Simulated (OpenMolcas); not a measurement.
**Cr²⁺ complex: multiconfigurational calculation**

Cr²⁺ with 6 ligands (F; octahedron, 2.06 Å), neutralised by 6 outer point charges of +0.67 e, whose field is part of the energies. Computed at this level: state-averaged SS-CASPT2, IPEA shift 0.25, sigma2 shift 0.3 hartree, closed shells 3s 3p of the metal and the valence shells of the ligands correlated, active space 4 electrons in the shell 3d, basis ANO-RCC-VTZP on the metal and ANO-RCC-VDZP on the ligands, DKH2 scalar Hamiltonian, spin-orbit coupling by RASSI with atomic mean-field integrals (OpenMolcas).

### Input file
```
&GATEWAY
Coord
7

Cr 0.0 0.0 0.0
F 2.060000 0.000000 0.000000
F 0.000000 2.060000 0.000000
F -2.060000 0.000000 0.000000
F 0.000000 -2.060000 0.000000
F 0.000000 0.000000 2.060000
F 0.000000 0.000000 -2.060000
Basis=Cr.ANO-RCC-VTZP,F.ANO-RCC-VDZP
Group=XYZ
NoMove
AngMom=0.0 0.0 0.0
AMFI
RICD
XField
3 Angstrom 0
4.660000 0.000000 0.000000 0.666667
0.000000 4.660000 0.000000 0.666667
0.000000 0.000000 4.660000 0.666667
&SEWARD
&RASSCF
FileOrb=start.orb
Symmetry=1
Spin=5
nActEl=4 0 0
Inactive=18 21
Ras2=5 0
CIRoot=5 5 1
SDav=5
CIMx=300
Iter=150 100
PrWF=0.3
OrbListing=Nothing
MaxOrb=0
LevShft=1.0
>>> COPY $Project.JobIph JOB001
&RASSCF
FileOrb=start.orb
Symmetry=1
Spin=3
nActEl=4 0 0
Inactive=18 21
Ras2=5 0
CIRoot=45 45 1
SDav=45
CIMx=300
Iter=150 100
PrWF=0.3
OrbListing=Nothing
MaxOrb=0
LevShft=1.0
>>> COPY $Project.JobIph JOB002
&RASSCF
FileOrb=start.orb
Symmetry=1
Spin=1
nActEl=4 0 0
Inactive=18 21
Ras2=5 0
CIRoot=50 50 1
SDav=50
CIMx=300
Iter=150 100
PrWF=0.3
OrbListing=Nothing
MaxOrb=0
LevShft=1.0
>>> COPY $Project.JobIph JOB003
&RASSI
NrOfJobIphs=3 5 45 50
1 2 3 4 5
1 2 3 4 5 6 7 8 9 10 11 12 13 14 15 16 17 18 19 20 21 22 23 24 25 26 27
28 29 30 31 32 33 34 35 36 37 38 39 40 41 42 43 44 45
1 2 3 4 5 6 7 8 9 10 11 12 13 14 15 16 17 18 19 20 21 22 23 24 25 26 27
28 29 30 31 32 33 34 35 36 37 38 39 40 41 42 43 44 45 46 47 48 49 50
IphNames
JOB001
JOB002
JOB003
EJob
SpinOrbit
DIPRint=1.0
SOCoupling=1000.0
Subsets=2
Property=9
'ANGMOM' 1 'ANGMOM' 2 'ANGMOM' 3 'MLTPL  1' 1 'MLTPL  1' 2 'MLTPL  1' 3
'AMFI' 1 'AMFI' 2 'AMFI' 3
SOProperty=3
'ANGMOM' 1 'ANGMOM' 2 'ANGMOM' 3
>>> COPY JOB001 $Project.JobIph
&CASPT2
Multistate=5 1 2 3 4 5
NoMult
Frozen=5 6
IPEA=0.25
Sig2=0.3
MaxIter=60
WThr=0.0 0.3 0.05
PrWF=0.5
NoMix
>>> COPY JOB002 $Project.JobIph
&CASPT2
Multistate=45 1 2 3 4 5 6 7 8 9 10 11 12 13 14 15 16 17 18 19 20 21 22
23 24 25 26 27 28 29 30 31 32 33 34 35 36 37 38 39 40 41 42 43 44 45
NoMult
Frozen=5 6
IPEA=0.25
Sig2=0.3
MaxIter=60
WThr=0.0 0.3 0.05
PrWF=0.5
NoMix
>>> COPY JOB003 $Project.JobIph
&CASPT2
Multistate=50 1 2 3 4 5 6 7 8 9 10 11 12 13 14 15 16 17 18 19 20 21 22
23 24 25 26 27 28 29 30 31 32 33 34 35 36 37 38 39 40 41 42 43 44 45 46
47 48 49 50
NoMult
Frozen=5 6
IPEA=0.25
Sig2=0.3
MaxIter=60
WThr=0.0 0.3 0.05
PrWF=0.5
NoMix
```

The file start.orb holds starting orbitals from an earlier step. A driver script formed the levels outside the program, from RASSI's spin-orbit matrix and the CASPT2 energies (for multi-state variants, the effective Hamiltonian), averaged over the components of each term or state. The log and the time are those of the CASPT2 step.

Command:
```bash
OMP_NUM_THREADS=1 MOLCAS_MEM=2457 MOLCAS_PROJECT=a pymolcas a.inp > a.log  # once for each step of the input, in one work folder
```

### The program's output (extracts)
```
--- CASPT2 ---
Orbital specifications:
      -----------------------

      Symmetry species                           1   2
                                                ag  au
      Frozen orbitals                            5   6
      Inactive orbitals                         13  15
      Active orbitals                            5   0
      Secondary orbitals                        49  50
      Deleted orbitals                           0   0
      Number of basis functions                 72  71
Type of calculation                        SS-CASPT2
      Fock operator                              state-specific
      IPEA shift                                 0.25
      Real shift                                 0.00
      Imaginary shift                            0.00
      Sigma^2 regularizer                        0.30
      The input orbitals will be transformed to quasi-canonical
Reference energy:       -1648.3493519110
      E2 (Non-variational):      -1.7437196603
      Shift correction:          -0.0000034787
      E2 (Variational):          -1.7437231389
      Total energy:           -1650.0930750499
      Residual norm:              0.0000001573
      Reference weight:           0.71169
      Contributions to the CASPT2 correlation energy
      Active & Virtual Only:         -0.0476312279
      One Inactive Excited:          -0.2220743856
      Two Inactive Excited:          -1.4740140468
Reference energy:       -1648.3493519109
      E2 (Non-variational):      -1.7436654140
      Shift correction:          -0.0000034876
      E2 (Variational):          -1.7436689016
      Total energy:           -1650.0930208125
      Residual norm:              0.0000001571
      Reference weight:           0.71171
      Contributions to the CASPT2 correlation energy
      Active & Virtual Only:         -0.0476317103
      One Inactive Excited:          -0.2220169601
      Two Inactive Excited:          -1.4740167435
::    CASPT2 Root  1     Total energy:  -1650.09307505
::    CASPT2 Root  2     Total energy:  -1650.09302081
::    CASPT2 Root  3     Total energy:  -1650.04982658
::    CASPT2 Root  4     Total energy:  -1650.04984377
::    CASPT2 Root  5     Total energy:  -1650.04984316
--- CASPT2 ---
Orbital specifications:
      -----------------------

      Symmetry species                           1   2
                                                ag  au
      Frozen orbitals                            5   6
      Inactive orbitals                         13  15
      Active orbitals                            5   0
      Secondary orbitals                        49  50
      Deleted orbitals                           0   0
      Number of basis functions                 72  71
Type of calculation                        SS-CASPT2
      Fock operator                              state-specific
      IPEA shift                                 0.25
      Real shift                                 0.00
      Imaginary shift                            0.00
      Sigma^2 regularizer                        0.30
      The input orbitals will be transformed to quasi-canonical
Reference energy:       -1648.2877999040
      E2 (Non-variational):      -1.7574957493
      Shift correction:          -0.0000111952
      E2 (Variational):          -1.7575069445
      Total energy:           -1650.0453068485
      Residual norm:              0.0000002856
      Reference weight:           0.70995
      Contributions to the CASPT2 correlation energy
      Active & Virtual Only:         -0.0564783031
      One Inactive Excited:          -0.2215149419
      Two Inactive Excited:          -1.4795025042
Reference energy:       -1648.2877999039
      E2 (Non-variational):      -1.7570910141
      Shift correction:          -0.0000110534
      E2 (Variational):          -1.7571020675
      Total energy:           -1650.0449019714
      Residual norm:              0.0000002719
      Reference weight:           0.71009
      Contributions to the CASPT2 correlation energy
      Active & Virtual Only:         -0.0563633766
      One Inactive Excited:          -0.2212723021
      Two Inactive Excited:          -1.4794553354
::    CASPT2 Root  1     Total energy:  -1650.04530685
::    CASPT2 Root  2     Total energy:  -1650.04490197
::    CASPT2 Root  3     Total energy:  -1650.04490202
::    CASPT2 Root  4     Total energy:  -1650.01703427
::    CASPT2 Root  5     Total energy:  -1650.01693049
::    CASPT2 Root  6     Total energy:  -1650.01833634
::    CASPT2 Root  7     Total energy:  -1650.01815640
::    CASPT2 Root  8     Total energy:  -1650.01813835
::    CASPT2 Root  9     Total energy:  -1650.01460371
::    CASPT2 Root 10     Total energy:  -1650.01413185
::    CASPT2 Root 11     Total energy:  -1650.01411986
::    CASPT2 Root 12     Total energy:  -1650.00850044
::    CASPT2 Root 13     Total energy:  -1650.00602503
::    CASPT2 Root 14     Total energy:  -1649.99148552
::    CASPT2 Root 15     Total energy:  -1649.99137193
::    CASPT2 Root 16     Total energy:  -1649.97804316
::    CASPT2 Root 17     Total energy:  -1649.97802758
::    CASPT2 Root 18     Total energy:  -1649.97804803
::    CASPT2 Root 19     Total energy:  -1649.97173842
::    CASPT2 Root 20     Total energy:  -1649.97173155
::    CASPT2 Root 21     Total energy:  -1649.97198734
::    CASPT2 Root 22     Total energy:  -1649.96622696
::    CASPT2 Root 23     Total energy:  -1649.96626668
::    CASPT2 Root 24     Total energy:  -1649.96626769
::    CASPT2 Root 25     Total energy:  -1649.94971452
::    CASPT2 Root 26     Total energy:  -1649.94967343
::    CASPT2 Root 27     Total energy:  -1649.94967963
::    CASPT2 Root 28     Total energy:  -1649.95526931
::    CASPT2 Root 29     Total energy:  -1649.95527381
::    CASPT2 Root 30     Total energy:  -1649.93341825
--- CASPT2 ---
Orbital specifications:
      -----------------------

      Symmetry species                           1   2
                                                ag  au
      Frozen orbitals                            5   6
      Inactive orbitals                         13  15
      Active orbitals                            5   0
      Secondary orbitals                        49  50
      Deleted orbitals                           0   0
      Number of basis functions                 72  71
Type of calculation                        SS-CASPT2
      Fock operator                              state-specific
      IPEA shift                                 0.25
      Real shift                                 0.00
      Imaginary shift                            0.00
      Sigma^2 regularizer                        0.30
      The input orbitals will be transformed to quasi-canonical
Reference energy:       -1648.2422515095
      E2 (Non-variational):      -1.7678614850
      Shift correction:          -0.0000150869
      E2 (Variational):          -1.7678765719
      Total energy:           -1650.0101280813
      Residual norm:              0.0000001943
      Reference weight:           0.70814
      Contributions to the CASPT2 correlation energy
      Active & Virtual Only:         -0.0601823513
      One Inactive Excited:          -0.2270225284
      Two Inactive Excited:          -1.4806566053
Reference energy:       -1648.2422515094
      E2 (Non-variational):      -1.7678651828
      Shift correction:          -0.0000151594
      E2 (Variational):          -1.7678803422
      Total energy:           -1650.0101318516
      Residual norm:              0.0000001943
      Reference weight:           0.70814
      Contributions to the CASPT2 correlation energy
      Active & Virtual Only:         -0.0601870120
      One Inactive Excited:          -0.2270222255
      Two Inactive Excited:          -1.4806559453
::    CASPT2 Root  1     Total energy:  -1650.01012808
::    CASPT2 Root  2     Total energy:  -1650.01013185
::    CASPT2 Root  3     Total energy:  -1650.01014709
::    CASPT2 Root  4     Total energy:  -1650.00523704
::    CASPT2 Root  5     Total energy:  -1650.00506563
::    CASPT2 Root  6     Total energy:  -1649.99508166
::    CASPT2 Root  7     Total energy:  -1649.98047230
::    CASPT2 Root  8     Total energy:  -1649.98186158
::    CASPT2 Root  9     Total energy:  -1649.98144204
::    CASPT2 Root 10     Total energy:  -1649.98144085
::    CASPT2 Root 11     Total energy:  -1649.97717602
::    CASPT2 Root 12     Total energy:  -1649.97718589
::    CASPT2 Root 13     Total energy:  -1649.97716053
::    CASPT2 Root 14     Total energy:  -1649.96485740
::    CASPT2 Root 15     Total energy:  -1649.96429186
::    CASPT2 Root 16     Total energy:  -1649.93614538
::    CASPT2 Root 17     Total energy:  -1649.93621335
::    CASPT2 Root 18     Total energy:  -1649.93622627
::    CASPT2 Root 19     Total energy:  -1649.93530709
::    CASPT2 Root 20     Total energy:  -1649.93513658
::    CASPT2 Root 21     Total energy:  -1649.93698618
::    CASPT2 Root 22     Total energy:  -1649.91295818
::    CASPT2 Root 23     Total energy:  -1649.91294388
::    CASPT2 Root 24     Total energy:  -1649.91294396
::    CASPT2 Root 25     Total energy:  -1649.91754122
::    CASPT2 Root 26     Total energy:  -1649.91752791
::    CASPT2 Root 27     Total energy:  -1649.91739790
::    CASPT2 Root 28     Total energy:  -1649.90395065
::    CASPT2 Root 29     Total energy:  -1649.90394606
::    CASPT2 Root 30     Total energy:  -1649.90394971
```

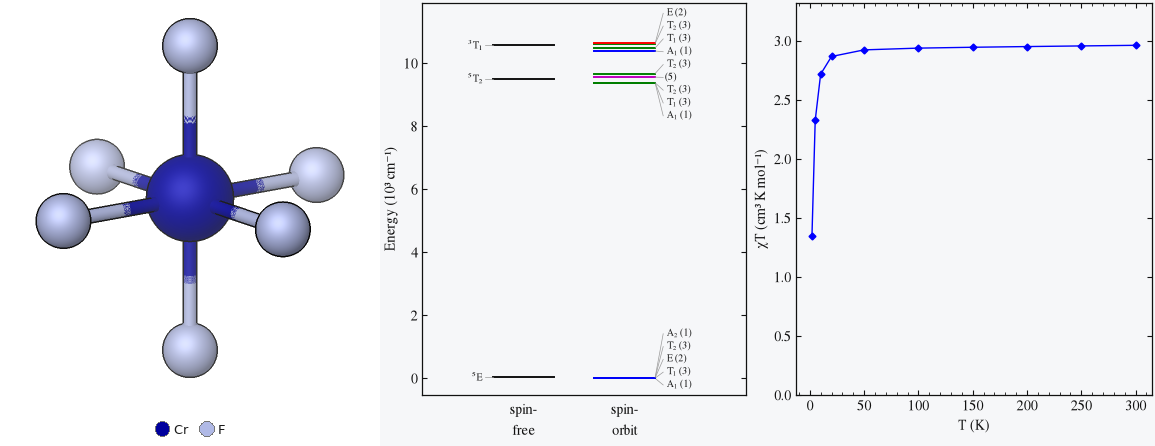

Fig. 1: Cr²⁺ (3d⁴) with 6 ligands, F⁻, at 2.06 Å (arrangement: octahedron, Oh), neutralised by outer point charges of +0.67 e, and its levels and susceptibility. Labels give the representation in O, Td, D4 or D3 as the site allows (double group for half-integer spin) where it could be assigned and, in brackets, the degeneracy; spin-free states, where drawn, share the zero of the spin-orbit levels. Powder susceptibility by Van Vleck's formula. The ground level is A₁, non-degenerate, 100 % from states of spin multiplicity 5. The next level lies at 5.7 cm⁻¹ (T₁). The lowest spin-free state is ⁵E, from the free-ion D term; of the same spin there follows at 9,480 cm⁻¹ (⁵T₂) above it. χT is 1.34 cm³ K mol⁻¹ at 2 K and 2.96 at 300 K, an effective moment of 4.87 μB.

### Key numbers

```
                                 quantity                                                                 value
                                  outcome                                                             converged
      energy of the lowest spin-free term                                                   −1650.09305 hartree
    energy of the lowest spin-orbit level                                                   −1650.09317 hartree
                CASPT2 correlation energy                                                       −1.7437 hartree
largest spread among components of a term                                                            124.1 cm⁻¹
                  lowest reference weight                                                                 0.696
                                 hardware  1 thread of Arm Neoverse V1, 24 GiB of memory available, shared host
                                wall time                                                               7.1 min
                              peak memory                                                               0.2 GiB
```

### Notes

The components of ¹E, which symmetry makes degenerate, are split by 124 cm⁻¹ in CASPT2, and those of 5 more by over 50 cm⁻¹. This is an artefact; the levels of such states rest on averages and are uncertain by about as much. Caveats: orbital doublet at a regular site, Jahn-Teller distortion not allowed for; small active space favours high spin, ground spin may be wrong; distances are set from ionic radii, not optimised.
